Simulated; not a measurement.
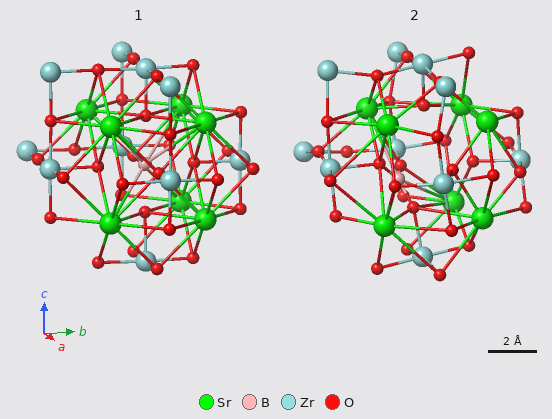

Two geometries of a defect cell of composition Sr7BZr7O24, drawn at one scale. One is the start of a relaxation, the other its converged end. A ball-and-stick model of the atoms within 5.8 Å of the atom that moves most (axes of the cell of the calculation (origin shifted)), seen slightly off an axis.

Theory: DFT, PBEsol, PAW, plane waves. Set-up: plane-wave cutoff 420 eV; k-point mesh 1 × 1 × 1; mesh shifted by (0.25, 0.25, 0.25); collinear spin; atoms relaxed in a fixed cell; force threshold 0.03 eV/Å; at most 80 steps.

Q: Which geometry has the lower energy?

A: Structure 2 is the relaxed one. After 23 geometry steps the energy has fallen by 8.652 eV per cell of the calculation. Largest force component: 2.9 eV/Å at the start, 0.025 eV/Å at the end. The largest move is that of the B atom, 1.26 Å roughly along [−1 −1 −1]. Largest moves by element: B 1.26 Å, O 0.90 Å, Sr 0.35 Å, Zr 0.25 Å. The lattice vectors keep their values. Near-neighbour distances that change, for instance: B–Sr 3.595 → 5.092 Å, B–O 2.072 → 3.552 Å, B–O 2.065 → 3.303 Å, O–Sr 2.896 → 3.752 Å. New bonds form: B–O (2.04 → 1.41 Å), B–O (2.06 → 1.40 Å), B–O (2.07 → 1.39 Å). Bond angles that change, for instance: Zr–O–Zr 177.4° → 144.3°, Sr–O–Zr 91.4° → 118.1°, Sr–O–Sr 89.6° → 115.7°.

Limits of the set-up: the periodic images lie only 8.3 Å apart, so the values are limited by the cell's size.

Time and hardware: the PBEsol relaxation behind this (39 atoms in its input) took 45 s on one NVIDIA GB300 GPU, with 8 threads of Arm Neoverse V2. Command: `dft run in.yaml --threads 8 --pin off --max-ram 118750MiB --runs-dir r --events-out ev --progress --plain --backend cuda --devices 0,`. The host was shared, and the program was a development build.
